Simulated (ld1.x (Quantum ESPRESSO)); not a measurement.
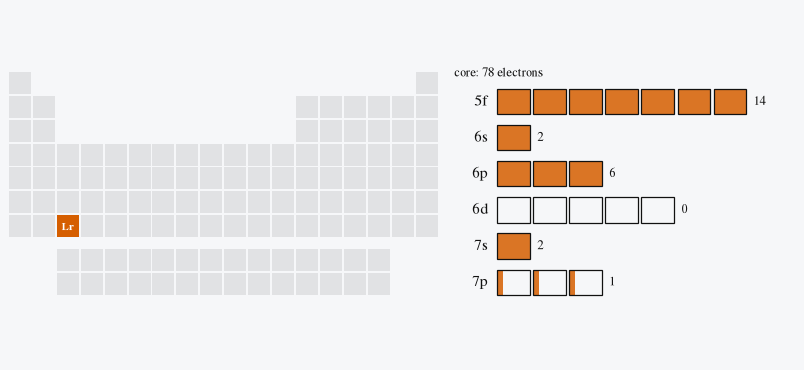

Left, the place of lawrencium in the periodic table; right, the valence shells of the reference configuration: a box for each of the 2l + 1 orbitals, shaded by the share of the shell that is filled, with the electron count at the right.

**Pseudopotential generation for Lr (part 1 of 2)**

- system: lawrencium (Lr, Z = 103), core [Xe] 4f14 5d10, reference valence 5f14 6s2 6p6 6d0 7s2 7p1, valence charge 25.
- method: TM potential, PBE, scalar-relativistic, made with ld1.x (Quantum ESPRESSO) 7.5

### Input
```
 &input
   title='Lr', zed=103., rel=1, dft='PBE', iswitch=3,
   config='[Rn] 5f14 6d0 7s2 7p1',
   nld=4, rlderiv=3.25, eminld=-7.0, emaxld=5.0, deld=0.02
 /
 &inputp
   pseudotype=2, tm=.true., lloc=0,
   nlcc=.true.,
   file_pseudopw='Lr.UPF', file_wfcaegen='ae.wfc', file_wfcncgen='nc.wfc', file_beta='beta', file_chi='chi'
 /
4
6P  2  1   6.00   0.00  2.55  2.55  0.0
6D  3  2   0.00   0.00  3.00  3.00  0.0
5F  4  3  14.00   0.00  1.30  1.30  0.0
6S  1  0   2.00   0.00  1.50  1.50  0.0
 &test
   configts(1)='5f14 6s2 6p6 6d0 7s2 7p1'
 /
```

### Input of the test run
```
 &input
   title='Lr', zed=103., rel=1, dft='PBE', iswitch=2,
   config='[Rn] 5f14 6d0 7s2 7p1'
 /
 &test
   file_pseudo='Lr.UPF', nconf=8,
   configts(1)='5f14 6s2 6p6 6d0 7s2 7p1',
   configts(2)='5f14 6s2 6p6 6d0 7s2 7p0',
   configts(3)='5f14 6s2 6p6 6d0 7s1 7p0',
   configts(4)='5f14 6s2 6p6 6d0 7s0 7p0',
   configts(5)='5f13 6s2 6p6 6d1 7s2 7p0',
   configts(6)='5f13 6s2 6p6 6d0 7s2 7p1',
   configts(7)='5f14 6s2 6p6 6d0 7s2 7p0.5',
   configts(8)='5f14 6s1 6p6 6d0 7s2 7p1'
 /
```

Launched with:
```bash
ld1.x < Lr.in > Lr.out
```

### Output
```
     Program LD1 v.7.5
     --------------------------- All-electron run ----------------------------

     Lr
     scalar relativistic calculation

     atomic number is103.00
     dft =PBE   lsd =0 sic =0 latt =0  beta=0.20 tr2=1.0E-14
     Exchange-correlation= PBE
                           (   1   4   3   4   0   0   0)
     mesh =1301 r(mesh) = 101.01520 a.u. xmin = -7.00 dx = 0.01250
     1 Ry =  13.60569312 eV, c = 137.03599908

     n l     nl                  e(Ry)          e(Ha)          e(eV)
     1 0     1S 1( 2.00)    -11344.7664     -5672.3832   -154353.4104
     2 0     2S 1( 2.00)     -2219.8443     -1109.9221    -30202.5199
     2 1     2P 1( 6.00)     -1751.4206      -875.7103    -23829.2906
     3 0     3S 1( 2.00)      -579.8941      -289.9470     -7889.8605
     3 1     3P 1( 6.00)      -453.2954      -226.6477     -6167.3979
     4 0     4S 1( 2.00)      -157.1800       -78.5900     -2138.5431
     4 1     4P 1( 6.00)      -116.1228       -58.0614     -1579.9313
     3 2     3D 1(10.00)      -363.7627      -181.8814     -4949.2439
     5 0     5S 1( 2.00)       -36.9170       -18.4585      -502.2809
     5 1     5P 1( 6.00)       -23.6581       -11.8290      -321.8844
     4 2     4D 1(10.00)       -81.9944       -40.9972     -1115.5910
     6 0     6S 1( 2.00)        -5.4163        -2.7082       -73.6927
     5 2     5D 1(10.00)       -11.8040        -5.9020      -160.6013
     4 3     4F 1(14.00)       -48.1557       -24.0778      -655.1914
     6 1     6P 1( 6.00)        -2.3776        -1.1888       -32.3493
     5 3     5F 1(14.00)        -1.0529        -0.5264       -14.3249
     6 2     6D 1( 0.00)        -0.2169        -0.1085        -2.9516
     7 0     7S 1( 2.00)        -0.4832        -0.2416        -6.5740
     7 1     7P 1( 1.00)        -0.1394        -0.0697        -1.8968

     final scf error:  1.5E-16 reached in  29 iterations

     Etot =  -75098.415053 Ry,  -37549.207526 Ha,-1021765.989233 eV

     Ekin =   94103.269275 Ry,   47051.634638 Ha, 1280340.203629 eV
     Encl = -195460.123517 Ry,  -97730.061758 Ha,-2659370.458349 eV
     Eh   =   27423.813939 Ry,   13711.906969 Ha,  373119.996716 eV
     Exc  =   -1165.374751 Ry,    -582.687375 Ha,  -15855.731229 eV

     normalization and overlap integrals

     s(1S/1S) =  1.000000  <r> =   0.0114  <r2> =    0.0002  r(max) =   0.0064
     s(2S/2S) =  1.000000  <r> =   0.0478  <r2> =    0.0027  r(max) =   0.0399
     s(2P/2P) =  1.000000  <r> =   0.0463  <r2> =    0.0026  r(max) =   0.0356
     s(3S/3S) =  1.000000  <r> =   0.1238  <r2> =    0.0176  r(max) =   0.1139
     s(3P/3P) =  1.000000  <r> =   0.1312  <r2> =    0.0200  r(max) =   0.1213
     s(4S/4S) =  1.000000  <r> =   0.2653  <r2> =    0.0794  r(max) =   0.2535
     s(4P/4P) =  1.000000  <r> =   0.2917  <r2> =    0.0966  r(max) =   0.2767
     s(3D/3D) =  1.000000  <r> =   0.1202  <r2> =    0.0169  r(max) =   0.0993
     s(5S/5S) =  1.000000  <r> =   0.5343  <r2> =    0.3191  r(max) =   0.5106
     s(5P/5P) =  1.000000  <r> =   0.6104  <r2> =    0.4182  r(max) =   0.5786
     s(4D/4D) =  1.000000  <r> =   0.3012  <r2> =    0.1042  r(max) =   0.2802
     s(6S/6S) =  1.000000  <r> =   1.1697  <r2> =    1.5294  r(max) =   1.0674
     s(5D/5D) =  1.000000  <r> =   0.7020  <r2> =    0.5596  r(max) =   0.6394
     s(4F/4F) =  1.000000  <r> =   0.2897  <r2> =    0.0972  r(max) =   0.2382
     s(6P/6P) =  1.000000  <r> =   1.5027  <r2> =    2.5489  r(max) =   1.3202
     s(5F/5F) =  1.000000  <r> =   0.9899  <r2> =    1.1955  r(max) =   0.7617
     s(6D/6D) =  1.000000  <r> =   2.8883  <r2> =   10.2203  r(max) =   2.0193
     s(7S/7S) =  1.000000  <r> =   3.3265  <r2> =   12.5387  r(max) =   2.8300
     s(7P/7P) =  1.000000  <r> =   5.2211  <r2> =   31.4022  r(max) =   4.2749

     ------------------------ End of All-electron run ------------------------

     --------------------- Generating NC pseudopotential ---------------------

      Generating local pot.: lloc=0, matching radius rcloc =   1.5000

      Computing core charge for nlcc:

       r > 0.71 : true rho core
       r < 0.71 : rho core = a sin(br)/r    a=  77.34  b=   3.53

      Integrated core pseudo-charge :  25.93

      Wfc   6P  rcut= 2.561  Using Troullier-Martins method

      Wfc   6D  rcut= 2.975  Using Troullier-Martins method

      Wfc   5F  rcut= 1.304  Using Troullier-Martins method

     ------------------- End of pseudopotential generation -------------------

     --------------------------- All-electron run ----------------------------

     Lr
     scalar relativistic calculation

     atomic number is103.00
     dft =PBE   lsd =0 sic =0 latt =0  beta=0.20 tr2=1.0E-14
     Exchange-correlation= PBE
                           (   1   4   3   4   0   0   0)
     mesh =1301 r(mesh) = 101.01520 a.u. xmin = -7.00 dx = 0.01250
     1 Ry =  13.60569312 eV, c = 137.03599908

     n l     nl                  e(Ry)          e(Ha)          e(eV)
     1 0     1S 1( 2.00)    -11344.7664     -5672.3832   -154353.4104
     2 0     2S 1( 2.00)     -2219.8443     -1109.9221    -30202.5199
     2 1     2P 1( 6.00)     -1751.4206      -875.7103    -23829.2906
     3 0     3S 1( 2.00)      -579.8941      -289.9470     -7889.8605
     3 1     3P 1( 6.00)      -453.2954      -226.6477     -6167.3979
     4 0     4S 1( 2.00)      -157.1800       -78.5900     -2138.5431
     4 1     4P 1( 6.00)      -116.1228       -58.0614     -1579.9313
     3 2     3D 1(10.00)      -363.7627      -181.8814     -4949.2439
     5 0     5S 1( 2.00)       -36.9170       -18.4585      -502.2809
     5 1     5P 1( 6.00)       -23.6581       -11.8290      -321.8844
     4 2     4D 1(10.00)       -81.9944       -40.9972     -1115.5910
     6 0     6S 1( 2.00)        -5.4163        -2.7082       -73.6927
     5 2     5D 1(10.00)       -11.8040        -5.9020      -160.6013
     4 3     4F 1(14.00)       -48.1557       -24.0778      -655.1914
     6 1     6P 1( 6.00)        -2.3776        -1.1888       -32.3493
     5 3     5F 1(14.00)        -1.0529        -0.5264       -14.3249
     6 2     6D 1( 0.00)        -0.2169        -0.1085        -2.9516
     7 0     7S 1( 2.00)        -0.4832        -0.2416        -6.5740
     7 1     7P 1( 1.00)        -0.1394        -0.0697        -1.8968

     final scf error:  1.5E-16 reached in  29 iterations

     Etot =  -75098.415053 Ry,  -37549.207526 Ha,-1021765.989233 eV

     Ekin =   94103.269275 Ry,   47051.634638 Ha, 1280340.203629 eV
     Encl = -195460.123517 Ry,  -97730.061758 Ha,-2659370.458349 eV
     Eh   =   27423.813939 Ry,   13711.906969 Ha,  373119.996716 eV
     Exc  =   -1165.374751 Ry,    -582.687375 Ha,  -15855.731229 eV

     normalization and overlap integrals

     s(1S/1S) =  1.000000  <r> =   0.0114  <r2> =    0.0002  r(max) =   0.0064
     s(2S/2S) =  1.000000  <r> =   0.0478  <r2> =    0.0027  r(max) =   0.0399
     s(2P/2P) =  1.000000  <r> =   0.0463  <r2> =    0.0026  r(max) =   0.0356
     s(3S/3S) =  1.000000  <r> =   0.1238  <r2> =    0.0176  r(max) =   0.1139
     s(3P/3P) =  1.000000  <r> =   0.1312  <r2> =    0.0200  r(max) =   0.1213
     s(4S/4S) =  1.000000  <r> =   0.2653  <r2> =    0.0794  r(max) =   0.2535
     s(4P/4P) =  1.000000  <r> =   0.2917  <r2> =    0.0966  r(max) =   0.2767
     s(3D/3D) =  1.000000  <r> =   0.1202  <r2> =    0.0169  r(max) =   0.0993
     s(5S/5S) =  1.000000  <r> =   0.5343  <r2> =    0.3191  r(max) =   0.5106
     s(5P/5P) =  1.000000  <r> =   0.6104  <r2> =    0.4182  r(max) =   0.5786
     s(4D/4D) =  1.000000  <r> =   0.3012  <r2> =    0.1042  r(max) =   0.2802
     s(6S/6S) =  1.000000  <r> =   1.1697  <r2> =    1.5294  r(max) =   1.0674
     s(5D/5D) =  1.000000  <r> =   0.7020  <r2> =    0.5596  r(max) =   0.6394
     s(4F/4F) =  1.000000  <r> =   0.2897  <r2> =    0.0972  r(max) =   0.2382
     s(6P/6P) =  1.000000  <r> =   1.5027  <r2> =    2.5489  r(max) =   1.3202
     s(5F/5F) =  1.000000  <r> =   0.9899  <r2> =    1.1955  r(max) =   0.7617
     s(6D/6D) =  1.000000  <r> =   2.8883  <r2> =   10.2203  r(max) =   2.0193
     s(7S/7S) =  1.000000  <r> =   3.3265  <r2> =   12.5387  r(max) =   2.8300
     s(7P/7P) =  1.000000  <r> =   5.2211  <r2> =   31.4022  r(max) =   4.2749

     ------------------------ End of All-electron run ------------------------

     Computing logarithmic derivative in   3.26755

       Warning: n=2, l=1 expected 0 nodes, found 1
       Setting wfc to zero for this iteration
       (This warning will only be printed once per wavefunction)

     Computing logarithmic derivative in   3.26755
     Computing the partial wave expansion
       no projector for channel:   0
     R is outside the sphere for l=    1 j= 0.00
     R is outside the sphere for l=    2 j= 0.00
     R is outside the sphere for l=    3 j= 0.00

     ---------------------- Testing the pseudopotential ----------------------

     Lr
     scalar relativistic calculation

     atomic number is103.00   valence charge is 25.00
     dft =PBE   lsd =0 sic =0 latt =0  beta=0.20 tr2=1.0E-14
     mesh =1301 r(mesh) = 101.01520 xmin = -7.00 dx = 0.01250

     n l     nl             e AE (Ry)        e PS (Ry)    De AE-PS (Ry)
     4 3     5F   1(14.00)       -1.05286       -1.05286        0.00000
     1 0     6S   1( 2.00)       -5.41631       -5.41633        0.00002
     2 1     6P   1( 6.00)       -2.37763       -2.37763       -0.00000
     3 2     6D   1( 0.00)       -0.21694       -0.21694        0.00000
     2 0     7S   1( 2.00)       -0.48318       -0.51208        0.02890  !
     3 1     7P   1( 1.00)       -0.13941       -0.14447        0.00506  !

     eps = 8.3E-15  iter = 14

     Etot =  -75098.415053 Ry,  -37549.207526 Ha,-1021765.989233 eV
     Etotps =  -533.937269 Ry,    -266.968635 Ha,   -7264.586634 eV

     Ekin =     327.356770 Ry,     163.678385 Ha,    4453.915748 eV
     Encl =    -936.418437 Ry,    -468.209218 Ha,  -12740.621886 eV
     Ehrt =     427.006640 Ry,     213.503320 Ha,    5809.721311 eV
     Ecxc =    -128.141903 Ry,     -64.070952 Ha,   -1743.459413 eV
     (Ecc =     -73.133408 Ry,     -36.566704 Ha,    -995.030700 eV)
     Epseu=    -223.740339 Ry,    -111.870170 Ha,   -3044.142393 eV

     ---------------------- End of pseudopotential test ----------------------
```

### Output of the test run (extracts)
```
     ---------------------- Testing the pseudopotential ----------------------

     Lr
     scalar relativistic calculation

     atomic number is103.00   valence charge is 25.00
     dft =PBE   lsd =0 sic =0 latt =0  beta=0.20 tr2=1.0E-14
     mesh =1301 r(mesh) = 101.01520 xmin = -7.00 dx = 0.01250

     n l     nl             e AE (Ry)        e PS (Ry)    De AE-PS (Ry)
     4 3     5F   1(14.00)       -1.05286       -1.05286        0.00000
     1 0     6S   1( 2.00)       -5.41631       -5.41633        0.00002
     2 1     6P   1( 6.00)       -2.37763       -2.37763       -0.00000
     3 2     6D   1( 0.00)       -0.21694       -0.21694        0.00000
     2 0     7S   1( 2.00)       -0.48318       -0.51208        0.02890  !
     3 1     7P   1( 1.00)       -0.13941       -0.14447        0.00506  !

     eps = 7.5E-15  iter = 14

     Etot =  -75098.415053 Ry,  -37549.207526 Ha,-1021765.989230 eV
     Etotps =  -533.937269 Ry,    -266.968635 Ha,   -7264.586630 eV

     Ekin =     327.356770 Ry,     163.678385 Ha,    4453.915753 eV
     Encl =    -936.418437 Ry,    -468.209218 Ha,  -12740.621886 eV
     Ehrt =     427.006640 Ry,     213.503320 Ha,    5809.721310 eV
     Ecxc =    -128.141903 Ry,     -64.070952 Ha,   -1743.459413 eV
     (Ecc =     -73.133408 Ry,     -36.566704 Ha,    -995.030700 eV)
     Epseu=    -223.740339 Ry,    -111.870170 Ha,   -3044.142394 eV

     ---------------------- End of pseudopotential test ----------------------

     ---------------------- Testing the pseudopotential ----------------------

     Lr
     scalar relativistic calculation

     atomic number is103.00   valence charge is 25.00
     dft =PBE   lsd =0 sic =0 latt =0  beta=0.20 tr2=1.0E-14
     mesh =1301 r(mesh) = 101.01520 xmin = -7.00 dx = 0.01250

     n l     nl             e AE (Ry)        e PS (Ry)    De AE-PS (Ry)
     4 3     5F   1(14.00)       -1.44912       -1.46784        0.01872  !
     1 0     6S   1( 2.00)       -5.81233       -5.83098        0.01865  !
     2 1     6P   1( 6.00)       -2.77325       -2.79123        0.01799  !
     3 2     6D   1( 0.00)       -0.58950       -0.60889        0.01940  !
     2 0     7S   1( 2.00)       -0.84315       -0.89675        0.05361  !
     3 1     7P   1( 0.00)       -0.43690       -0.47399        0.03709  !

     eps = 5.7E-15  iter = 16

     Etot =  -75098.131223 Ry,  -37549.065611 Ha,-1021762.127526 eV
     Etotps =  -533.633837 Ry,    -266.816918 Ha,   -7260.458226 eV
     dEtot_ae =       0.283830 Ry
     dEtot_ps =       0.303432 Ry,   Delta E=      -0.019602 Ry

     Ekin =     327.213577 Ry,     163.606789 Ha,    4451.967521 eV
     Encl =    -926.040414 Ry,    -463.020207 Ha,  -12599.421695 eV
     Ehrt =     416.913453 Ry,     208.456727 Ha,    5672.396502 eV
     Ecxc =    -127.810147 Ry,     -63.905073 Ha,   -1738.945634 eV
     (Ecc =     -73.133408 Ry,     -36.566704 Ha,    -995.030700 eV)
     Epseu=    -223.910307 Ry,    -111.955153 Ha,   -3046.454920 eV

     ---------------------- End of pseudopotential test ----------------------

     ---------------------- Testing the pseudopotential ----------------------

     Lr
     scalar relativistic calculation

     atomic number is103.00   valence charge is 25.00
     dft =PBE   lsd =0 sic =0 latt =0  beta=0.20 tr2=1.0E-14
     mesh =1301 r(mesh) = 101.01520 xmin = -7.00 dx = 0.01250

     n l     nl             e AE (Ry)        e PS (Ry)    De AE-PS (Ry)
     4 3     5F   1(14.00)       -2.07431       -2.11613        0.04182  !
     1 0     6S   1( 2.00)       -6.43932       -6.47953        0.04021  !
     2 1     6P   1( 6.00)       -3.39345       -3.43159        0.03814  !
     3 2     6D   1( 0.00)       -1.13868       -1.17991        0.04123  !
     2 0     7S   1( 1.00)       -1.34337       -1.43073        0.08736  !
     3 1     7P   1( 0.00)       -0.85074       -0.92254        0.07179  !

     eps = 9.2E-15  iter = 14

     Etot =  -75097.042180 Ry,  -37548.521090 Ha,-1021747.310339 eV
     Etotps =  -532.473785 Ry,    -266.236893 Ha,   -7244.674920 eV
     dEtot_ae =       1.372873 Ry
     dEtot_ps =       1.463484 Ry,   Delta E=      -0.090610 Ry

     Ekin =     327.424466 Ry,     163.712233 Ha,    4454.836806 eV
     Encl =    -909.906185 Ry,    -454.953093 Ha,  -12379.904329 eV
     Ehrt =     401.807357 Ry,     200.903678 Ha,    5466.867589 eV
     Ecxc =    -127.244763 Ry,     -63.622381 Ha,   -1731.253195 eV
     (Ecc =     -73.133408 Ry,     -36.566704 Ha,    -995.030700 eV)
     Epseu=    -224.554660 Ry,    -112.277330 Ha,   -3055.221792 eV

     ---------------------- End of pseudopotential test ----------------------

     ---------------------- Testing the pseudopotential ----------------------

     Lr
     scalar relativistic calculation

     atomic number is103.00   valence charge is 25.00
     dft =PBE   lsd =0 sic =0 latt =0  beta=0.20 tr2=1.0E-14
     mesh =1301 r(mesh) = 101.01520 xmin = -7.00 dx = 0.01250

     n l     nl             e AE (Ry)        e PS (Ry)    De AE-PS (Ry)
     4 3     5F   1(14.00)       -2.75998       -2.82625        0.06627  !
     1 0     6S   1( 2.00)       -7.12695       -7.18923        0.06228  !
     2 1     6P   1( 6.00)       -4.06989       -4.12892        0.05903  !
     3 2     6D   1( 0.00)       -1.73973       -1.80307        0.06334  !
     2 0     7S   1( 0.00)       -1.87914       -2.00391        0.12477  !
     3 1     7P   1( 0.00)       -1.28564       -1.41612        0.13048  !

     eps = 2.9E-15  iter =  9

     Etot =  -75095.432234 Ry,  -37547.716117 Ha,-1021725.405915 eV
     Etotps =  -530.759360 Ry,    -265.379680 Ha,   -7221.348970 eV
     dEtot_ae =       2.982819 Ry
     dEtot_ps =       3.177909 Ry,   Delta E=      -0.195091 Ry

     Ekin =     327.700960 Ry,     163.850480 Ha,    4458.598692 eV
     Encl =    -892.234065 Ry,    -446.117032 Ha,  -12139.462876 eV
     Ehrt =     385.886434 Ry,     192.943217 Ha,    5250.252404 eV
     Ecxc =    -126.646752 Ry,     -63.323376 Ha,   -1723.116840 eV
     (Ecc =     -73.133408 Ry,     -36.566704 Ha,    -995.030700 eV)
     Epseu=    -225.465937 Ry,    -112.732969 Ha,   -3067.620350 eV

     ---------------------- End of pseudopotential test ----------------------

     ---------------------- Testing the pseudopotential ----------------------

     Lr
     scalar relativistic calculation

     atomic number is103.00   valence charge is 25.00
     dft =PBE   lsd =0 sic =0 latt =0  beta=0.20 tr2=1.0E-14
     mesh =1301 r(mesh) = 101.01520 xmin = -7.00 dx = 0.01250

     n l     nl             e AE (Ry)        e PS (Ry)    De AE-PS (Ry)
     4 3     5F   1(13.00)       -1.84299       -1.84915        0.00615  !
     1 0     6S   1( 2.00)       -6.14339       -6.14996        0.00656  !
     2 1     6P   1( 6.00)       -3.01860       -3.03545        0.01684  !
     3 2     6D   1( 1.00)       -0.69534       -0.70371        0.00837  !
     2 0     7S   1( 2.00)       -0.90633       -0.96320        0.05687  !
     3 1     7P   1( 0.00)       -0.46406       -0.50054        0.03648  !

     eps = 4.6E-15  iter = 14

     Etot =  -75097.123259 Ry,  -37548.561629 Ha,-1021748.413480 eV
     Etotps =  -532.631983 Ry,    -266.315991 Ha,   -7246.827302 eV
     dEtot_ae =       1.291794 Ry
     dEtot_ps =       1.305286 Ry,   Delta E=      -0.013493 Ry

     Ekin =     317.157094 Ry,     158.578547 Ha,    4315.142095 eV
     Encl =    -917.113387 Ry,    -458.556694 Ha,  -12477.963308 eV
     Ehrt =     409.339446 Ry,     204.669723 Ha,    5569.346880 eV
     Ecxc =    -126.959538 Ry,     -63.479769 Ha,   -1727.372517 eV
     (Ecc =     -73.133408 Ry,     -36.566704 Ha,    -995.030700 eV)
     Epseu=    -215.055597 Ry,    -107.527798 Ha,   -2925.980452 eV

     ---------------------- End of pseudopotential test ----------------------

     ---------------------- Testing the pseudopotential ----------------------

     Lr
     scalar relativistic calculation

     atomic number is103.00   valence charge is 25.00
     dft =PBE   lsd =0 sic =0 latt =0  beta=0.20 tr2=1.0E-14
     mesh =1301 r(mesh) = 101.01520 xmin = -7.00 dx = 0.01250

     n l     nl             e AE (Ry)        e PS (Ry)    De AE-PS (Ry)
     4 3     5F   1(13.00)       -2.09623       -2.07384       -0.02239  !
     1 0     6S   1( 2.00)       -6.39981       -6.38232       -0.01749  !
     2 1     6P   1( 6.00)       -3.25865       -3.25562       -0.00302
     3 2     6D   1( 0.00)       -0.86632       -0.86029       -0.00603  !
     2 0     7S   1( 2.00)       -1.03402       -1.08256        0.04854  !
     3 1     7P   1( 1.00)       -0.55012       -0.57187        0.02176  !

     eps = 7.3E-15  iter = 14

     Etot =  -75096.850035 Ry,  -37548.425018 Ha,-1021744.696085 eV
     Etotps =  -532.386746 Ry,    -266.193373 Ha,   -7243.490687 eV
     dEtot_ae =       1.565017 Ry
     dEtot_ps =       1.550523 Ry,   Delta E=       0.014494 Ry

     Ekin =     316.611740 Ry,     158.305870 Ha,    4307.722177 eV
     Encl =    -910.999457 Ry,    -455.499728 Ha,  -12394.779046 eV
     Ehrt =     404.163647 Ry,     202.081824 Ha,    5498.926553 eV
     Ecxc =    -126.757371 Ry,     -63.378685 Ha,   -1724.621886 eV
     (Ecc =     -73.133408 Ry,     -36.566704 Ha,    -995.030700 eV)
     Epseu=    -215.405306 Ry,    -107.702653 Ha,   -2930.738486 eV

     ---------------------- End of pseudopotential test ----------------------
```

(Continued in part 2.) Outcome of the run: generated; the pseudo-atom misses its reference levels by up to 0.39 eV (7s, which has no pseudo-wave of its own); ld1.x warns of wrong node counts.

Timing: the calculation behind this took 2 s (wall time) on one thread (processor not recorded).
